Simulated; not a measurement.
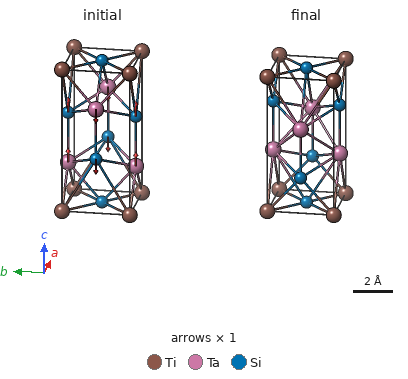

The structure of solid Ta2TiSi3 (a generated structure, set up in P-4m2) before (left) and after (right) a relaxation, at one scale. The red arrows give the displacements (the part carried along by the change of the cell is left out), at their true length.

A ball-and-stick model of the cell of the calculation, seen from a free direction.

Computed with an electronic-structure code, DFT PBE, scalar-relativistic, plane waves, PAW.

Input file:
```yaml
crystal:
  lattice:
    - [3.5801516781, 0.0, 0.0]
    - [0.0, 3.5801516781, 0.0]
    - [0.0, 0.0, 7.8029910696]
  atoms:
    - { symbol: Ti, position: [0.0, 0.0, 0.0] }
    - { symbol: Ta, position: [0.0, 0.5, 0.7327087024] }
    - { symbol: Ta, position: [0.5, 0.0, 0.2672912976] }
    - { symbol: Si, position: [0.0, 0.5, 0.3815596536] }
    - { symbol: Si, position: [0.5, 0.0, 0.6184403464] }
    - { symbol: Si, position: [0.5, 0.5, 0.0] }
basis:
  ecutwfc: 420
kpoints:
  mp_grid: { grid: [10, 10, 6] }
hamiltonian:
  xc: pbe
scf:
  occupations: { method: gaussian, width: 0.1 }
output:
  forces: true
  stress: true
  eigenvalues: true
relax:
  adjacent_minimum: "off"
  f_tol: 0.01
  max_steps: 80
  cell: { stress_tol: 0.05 }
```

Command:
```bash
dft run input.yaml --threads 1 --pin off --max-ram 2560MiB --backend cpu --events-out ev --progress --plain --runs-dir out
```

**Summarise the run.**

The largest moves relative to the cell, 0.89 Å, are those of Si4 and Si5. Si4 goes along −c. By element the largest moves are Si 0.89 Å, Ta 0.82 Å. Ti stays in place. Cell: a = b 3.580 → 3.512 Å (−1.9 %), c 7.803 → 7.405 Å (−5.1 %). Volume −8.7 %. Near-neighbour distances that change, for instance: Ta2–Ta3 4.427 → 3.076 Å, Ti1–Si4 3.474 → 2.616 Å, Si4–Si6 3.474 → 2.616 Å, Ta2–Si6 2.749 → 3.301 Å. New near contacts form, among them: Ta2–Ta3 (4.43 → 3.08 Å). Bond angles that change, for instance: Ta2–Si4–Ta3 109.4° → 71.0°. The space group stays P-4m2 (No. 115). After 11 accepted moves (12 points after the start) the energy has fallen by 470 meV per atom. The largest force component goes from 0.17 to 0.0038 eV/Å. Pressure: 0.02 GPa at the start and −0.01 GPa at the end. The SCF was repeated once at an unchanged geometry on a basis and grid sized afresh for the cell, which shifted the energy by 0.2 meV per atom at most.

Timing: the PBE cell relaxation behind this (6 atoms in its input) needed 5.9 min (wall time) on one thread of Arm Neoverse V1, with a peak memory of 0.49 GiB. The host was shared with other jobs. The program was a development build.
